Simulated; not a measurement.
## Geometry relaxation, with input and output: Th$_{2}$N$_{3}$ (part 1 of 2)

System: Th$_{2}$N$_{3}$ (P-3m1, 5 atoms in the cell).
Method: DFT PBE, scalar-relativistic, plane waves, PAW, no spin polarisation.

The structure was built on a prototype by a generator; it need not be a known phase.

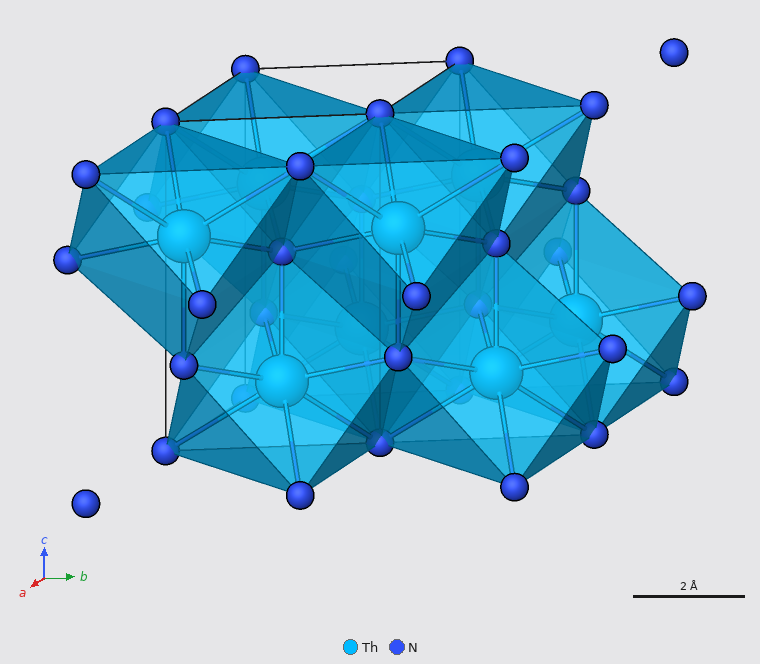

*The starting structure (polyhedral view of the cell of the calculation, repeated 2 × 2 × 1, seen slightly off an axis; polyhedra are completed across the faces of the cell).*

### The input
```yaml
crystal:
  lattice:
    - [3.912457917, -1.0e-10, 0.0]
    - [-1.9562289584, 3.3882879474, 0.0]
    - [0.0, 0.0, 6.1587029931]
  atoms:
    - { symbol: Th, position: [0.3333333333, 0.6666666667, 0.2490850903] }
    - { symbol: Th, position: [0.6666666667, 0.3333333333, 0.7509149097] }
    - { symbol: "N", position: [0.0, 0.0, 0.0] }
    - { symbol: "N", position: [0.3333333333, 0.6666666667, 0.6417196995] }
    - { symbol: "N", position: [0.6666666667, 0.3333333333, 0.3582803005] }
basis:
  ecutwfc: 420
kpoints:
  mp_grid: { grid: [12, 12, 6] }
hamiltonian:
  xc: pbe
scf:
  occupations: { method: gaussian, width: 0.1 }
output:
  forces: true
  stress: true
  eigenvalues: true
relax:
  adjacent_minimum: "off"
  f_tol: 0.005
  max_steps: 40
  cell: { stress_tol: 0.05, fix: [volume] }
checkpoint:
  read: start.run
  write: ck
  compress: false
  write_wavefunctions: false
  write_every: 100000
```

Machine: 2 threads of Arm Neoverse V2, 24 GiB of memory available, shared host.

Launch command:
```bash
dft run input.yaml --threads 2 --pin off --max-ram 5632MiB --backend cpu --events-out ev --progress --plain --runs-dir out
```

### What the program printed
```
Engine: dft, aarch64-unknown-linux-gnu
Pseudopotentials: kind: paw
Pseudopotential: Th, paw, valence charge 12, recommended cutoff 420 eV (normal), Th.paw
Pseudopotential: N, paw, valence charge 5, recommended cutoff 420 eV (normal), N.paw
Functional definition: PBE
  parameter kappa = 0.804
  parameter beta = 0.06672455060314922
  exchange = pbe_x(kappa = kappa, mu = beta*pi^2/3)
  correlation = pbe_c(beta = beta)
Crystal: 5 atoms, lattice volume = 81.643 Å³
Basis set: ecut = 420 eV, 1617 PW (Γ), exchange–correlation on 54×54×90 points (8 copies of the dense FFT grid, shifted against one another)
Bands: 25, of which v1, the nominal top of the filled ones, is band 20 counted from 1 (19 counted from 0)
Symmetry: 12 space group operations
Space group: P-3m1 (ITA 164), of the structure as read, at distance tolerance 4.3e-5 Å
k-points: 100 of 864
Non-local potential: Th, projectors of the file, l = 0: 3, l = 1: 2, l = 2: 2, l = 3: 3
Non-local potential: N, projectors of the file, l = 0: 2, l = 1: 2, l = 2: 1
PAW form: soft (Blöchl's): semilocal exchange-correlation on the pseudo side does not see the compensation charge
PAW one-centre angular grid: Th, 590 points (default); XC on 64 Gauss nodes
PAW one-centre angular grid: N, 110 points (default); XC on 64 Gauss nodes
Initial density: read from a saved state, or passed on in memory by an earlier SCF of this step, an earlier step, the calling program or the single point that the run made first
Stability of the state it starts from, as read at its close in the unpolarized treatment: not read negative (Ritz values of 1 − χ₀K, real part plus size of imaginary part, from 1.0 to 1.0, by its mixing steps under the symmetry group of the SCF that read it)
Initial wavefunctions: pseudopotential atomic-orbital guess
Functional: x = pbe(κ = 0.804, μ = 0.2195149727645171), c = pbe(β = 0.06672455060314922)
iter 1 solved again at ethr=1.92e-6 eV; its pass at ethr=3.10e-3 eV (dr2=7.50e-4 eV) is discarded
SCF iter   1: F=—  HF=-27626.030186 eV  |F-HF|=—  |Δ(HF+E_count)|=         —  Δρ=1.38e-3  dr2=7.52e-4  ethr=1.92e-6  ⟨swp⟩=3.2  Hψ=17163  notcnv=0
preconditioner: auto → Kerker (q_TF=auto, 2.412 Å⁻¹)  [metal: Δε(μ)=0.011 eV  Ē_g=11.568 eV  σ=0.100 eV  W_gap=0.06  n_scr=22 (ndim 8)  ℏωp=24.3 eV  f_vac=0.000  D(μ)=3.84/eV (n_scr^D=34)]
SCF iter   2: F=—  HF=-27626.030040 eV  |F-HF|=—  |Δ(HF+E_count)|=   1.46e-4  Δρ=6.38e-4  dr2=1.91e-4  ethr=1.92e-6  ⟨swp⟩=1.0  Hψ=2500  notcnv=0
SCF iter   3: F=—  HF=-27626.029978 eV  |F-HF|=—  |Δ(HF+E_count)|=   6.18e-5  Δρ=9.67e-5  dr2=1.46e-5  ethr=4.89e-7  ⟨swp⟩=2.1  Hψ=3048  notcnv=0
SCF iter   4: F=—  HF=-27626.029991 eV  |F-HF|=—  |Δ(HF+E_count)|=   1.36e-5  Δρ=4.88e-5  dr2=4.08e-6  ethr=3.74e-8  ⟨swp⟩=2.0  Hψ=3486  notcnv=0
SCF iter   5: F=—  HF=-27626.029991 eV  |F-HF|=—  |Δ(HF+E_count)|=   8.08e-7  Δρ=1.92e-5  dr2=3.69e-7  ethr=1.05e-8  ⟨swp⟩=2.4  Hψ=3756  notcnv=0
SCF iter   6: F=-27626.029991 eV  HF=-27626.029991 eV  |F-HF|=5.09e-9  |Δ(HF+E_count)|=   1.03e-8  Δρ=5.78e-6  dr2=4.27e-8  ethr=2.56e-10  ⟨swp⟩=7.8  Hψ=11048  notcnv=0
SCF 1 converged in 6 iterations: F = -27626.029991 eV  dr2 = 4.27e-8
  greatest PAW one-centre occupation: 0.979 electrons in one spin orbital (limit 2), on the Th atom at site 1 (counted from 0), in its partial waves of l = 0
relax step   1: F+E_penalty+E_count = -27626.02999068 eV  Δ(F+E_penalty+E_count) = +0.000e0 eV  max|allowed force component| = 2.301e-2 eV/Å  Δτ_max = 0.0000 Å  P = -0.047 GPa  Ω = 81.643 Å³  fix = [volume]  reactions: volume -0.047 GPa  (6 SCF iters, dr2 threshold 1.00e-7 eV, accepted)
Initial density: handed on by an earlier stage of this run
Initial wavefunctions: those handed on with the density
iter 1 solved again at ethr=2.36e-7 eV; its pass at ethr=3.10e-3 eV (dr2=9.22e-5 eV) is discarded
SCF iter   1: F=—  HF=-27626.030154 eV  |F-HF|=—  |Δ(HF+E_count)|=         —  Δρ=3.26e-4  dr2=1.15e-4  ethr=2.36e-7  ⟨swp⟩=2.9  Hψ=17455  notcnv=0
preconditioner: auto → Kerker (q_TF=auto, 2.412 Å⁻¹)  [metal: Δε(μ)=0.008 eV  Ē_g=11.567 eV  σ=0.100 eV  W_gap=0.04  n_scr=22 (ndim 8)  ℏωp=24.3 eV  f_vac=0.000  D(μ)=3.90/eV (n_scr^D=34)]
SCF iter   2: F=—  HF=-27626.030149 eV  |F-HF|=—  |Δ(HF+E_count)|=   5.57e-6  Δρ=1.77e-4  dr2=3.84e-5  ethr=2.36e-7  ⟨swp⟩=2.0  Hψ=3585  notcnv=0
SCF iter   3: F=—  HF=-27626.030140 eV  |F-HF|=—  |Δ(HF+E_count)|=   8.82e-6  Δρ=4.20e-5  dr2=2.08e-6  ethr=9.85e-8  ⟨swp⟩=2.0  Hψ=3547  notcnv=0
SCF iter   4: F=—  HF=-27626.030140 eV  |F-HF|=—  |Δ(HF+E_count)|=   2.08e-7  Δρ=1.51e-5  dr2=2.99e-7  ethr=5.32e-9  ⟨swp⟩=2.0  Hψ=3366  notcnv=0
iter 5 did not close the SCF: its close was put off for the readings that it lacked (scf_convergence_deferred on its scf_iter line)
SCF iter   5: F=-27626.030140 eV  HF=-27626.030140 eV  |F-HF|=1.12e-8  |Δ(HF+E_count)|=   2.46e-8  Δρ=4.05e-6  dr2=2.90e-8  ethr=7.66e-10  ⟨swp⟩=2.7  Hψ=4328  notcnv=0
SCF iter   6: F=-27626.030140 eV  HF=-27626.030140 eV  |F-HF|=6.51e-10  |Δ(HF+E_count)|=   1.14e-9  Δρ=1.23e-6  dr2=3.21e-9  ethr=7.44e-11  ⟨swp⟩=3.2  Hψ=9619  notcnv=0
SCF 2 converged in 6 iterations: F = -27626.030140 eV  dr2 = 3.21e-9
relax step   2: F+E_penalty+E_count = -27626.03013975 eV  Δ(F+E_penalty+E_count) = -1.491e-4 eV  max|allowed force component| = 1.677e-2 eV/Å  Δτ_max = 0.0010 Å  P = -0.108 GPa  Ω = 81.643 Å³  energy of the carried Pulay correction = -8.946e-17 eV  fix = [volume]  reactions: volume -0.108 GPa  (6 SCF iters, dr2 threshold 1.30e-7 eV, accepted)
iter 1 solved again at ethr=1.47e-6 eV; its pass at ethr=3.10e-3 eV (dr2=5.72e-4 eV) is discarded
SCF iter   1: F=—  HF=-27626.030180 eV  |F-HF|=—  |Δ(HF+E_count)|=         —  Δρ=5.33e-4  dr2=5.66e-4  ethr=1.47e-6  ⟨swp⟩=1.1  Hψ=14727  notcnv=0
preconditioner: auto → Kerker (q_TF=auto, 2.412 Å⁻¹)  [metal: Δε(μ)=0.009 eV  Ē_g=11.569 eV  σ=0.100 eV  W_gap=0.05  n_scr=22 (ndim 8)  ℏωp=24.3 eV  f_vac=0.000  D(μ)=3.90/eV (n_scr^D=34)]
SCF iter   2: F=—  HF=-27626.030130 eV  |F-HF|=—  |Δ(HF+E_count)|=   4.93e-5  Δρ=2.11e-4  dr2=1.29e-4  ethr=1.45e-6  ⟨swp⟩=1.0  Hψ=2500  notcnv=0
SCF iter   3: F=—  HF=-27626.030115 eV  |F-HF|=—  |Δ(HF+E_count)|=   1.60e-5  Δρ=4.62e-5  dr2=7.35e-6  ethr=3.31e-7  ⟨swp⟩=1.6  Hψ=2720  notcnv=0
SCF iter   4: F=—  HF=-27626.030126 eV  |F-HF|=—  |Δ(HF+E_count)|=   1.12e-5  Δρ=2.99e-5  dr2=1.04e-6  ethr=1.88e-8  ⟨swp⟩=2.3  Hψ=3923  notcnv=0
SCF iter   5: F=—  HF=-27626.030126 eV  |F-HF|=—  |Δ(HF+E_count)|=   1.76e-7  Δρ=9.22e-6  dr2=1.04e-7  ethr=2.66e-9  ⟨swp⟩=2.0  Hψ=3372  notcnv=0
SCF iter   6: F=-27626.030126 eV  HF=-27626.030126 eV  |F-HF|=1.37e-9  |Δ(HF+E_count)|=   1.51e-9  Δρ=2.20e-6  dr2=6.59e-9  ethr=4.51e-11  ⟨swp⟩=6.5  Hψ=11042  notcnv=0
SCF 3 converged in 6 iterations: F = -27626.030126 eV  dr2 = 6.59e-9
relax step   3: F+E_penalty+E_count = -27626.03012554 eV  Δ(F+E_penalty+E_count) = +1.421e-5 eV  max|allowed force component| = 2.728e-2 eV/Å  Δτ_max = 0.0019 Å  P = -0.029 GPa  Ω = 81.643 Å³  energy of the carried Pulay correction = -8.946e-17 eV  fix = [volume]  (6 SCF iters, dr2 threshold 1.76e-8 eV, rejected (line search))
iter 1 solved again at ethr=6.31e-7 eV; its pass at ethr=3.10e-3 eV (dr2=2.46e-4 eV) is discarded
SCF iter   1: F=—  HF=-27626.030168 eV  |F-HF|=—  |Δ(HF+E_count)|=         —  Δρ=3.48e-4  dr2=2.44e-4  ethr=6.31e-7  ⟨swp⟩=1.0  Hψ=14789  notcnv=0
preconditioner: auto → Kerker (q_TF=auto, 2.412 Å⁻¹)  [metal: Δε(μ)=0.006 eV  Ē_g=11.567 eV  σ=0.100 eV  W_gap=0.04  n_scr=22 (ndim 8)  ℏωp=24.3 eV  f_vac=0.000  D(μ)=3.89/eV (n_scr^D=34)]
SCF iter   2: F=—  HF=-27626.030146 eV  |F-HF|=—  |Δ(HF+E_count)|=   2.16e-5  Δρ=1.37e-4  dr2=5.49e-5  ethr=6.25e-7  ⟨swp⟩=1.0  Hψ=2500  notcnv=0
SCF iter   3: F=—  HF=-27626.030154 eV  |F-HF|=—  |Δ(HF+E_count)|=   7.97e-6  Δρ=2.92e-5  dr2=2.96e-6  ethr=1.41e-7  ⟨swp⟩=1.8  Hψ=2796  notcnv=0
SCF iter   4: F=—  HF=-27626.030156 eV  |F-HF|=—  |Δ(HF+E_count)|=   2.02e-6  Δρ=1.71e-5  dr2=3.52e-7  ethr=7.59e-9  ⟨swp⟩=2.3  Hψ=3849  notcnv=0
SCF iter   5: F=—  HF=-27626.030156 eV  |F-HF|=—  |Δ(HF+E_count)|=   5.53e-8  Δρ=5.61e-6  dr2=4.18e-8  ethr=9.04e-10  ⟨swp⟩=2.0  Hψ=3398  notcnv=0
SCF iter   6: F=—  HF=-27626.030156 eV  |F-HF|=—  |Δ(HF+E_count)|=  6.88e-10  Δρ=1.40e-6  dr2=2.79e-9  ethr=1.07e-10  ⟨swp⟩=2.7  Hψ=4251  notcnv=0
SCF iter   7: F=—  HF=-27626.030156 eV  |F-HF|=—  |Δ(HF+E_count)|=  8.29e-10  Δρ=5.04e-7  dr2=3.73e-10  ethr=7.14e-12  ⟨swp⟩=2.1  Hψ=3516  notcnv=0
SCF iter   8: F=-27626.030156 eV  HF=-27626.030156 eV  |F-HF|=1.46e-11  |Δ(HF+E_count)|=  2.51e-10  Δρ=1.23e-7  dr2=1.55e-11  ethr=1.00e-12  ⟨swp⟩=3.5  Hψ=10839  notcnv=0
SCF 4 converged in 8 iterations: F = -27626.030156 eV  dr2 = 1.55e-11
relax step   4: F+E_penalty+E_count = -27626.03015626 eV  Δ(F+E_penalty+E_count) = -1.651e-5 eV  max|allowed force component| = 8.583e-4 eV/Å  Δτ_max = 0.0007 Å  P = -0.074 GPa  Ω = 81.643 Å³  energy of the carried Pulay correction = -2.982e-17 eV  fix = [volume]  reactions: volume -0.074 GPa  (8 SCF iters, accepted)
Initial wavefunctions: pseudopotential atomic-orbital guess (no wavefunctions were taken with the density)
iter 1 solved again at ethr=6.38e-9 eV; its pass at ethr=3.10e-3 eV (dr2=2.49e-6 eV) is discarded
```

Cost: the PBE fixed-volume relaxation behind this (5 atoms in its input) took 30 s (wall time) on 2 threads of Arm Neoverse V2. The machine was shared with other jobs. The program was a development build.
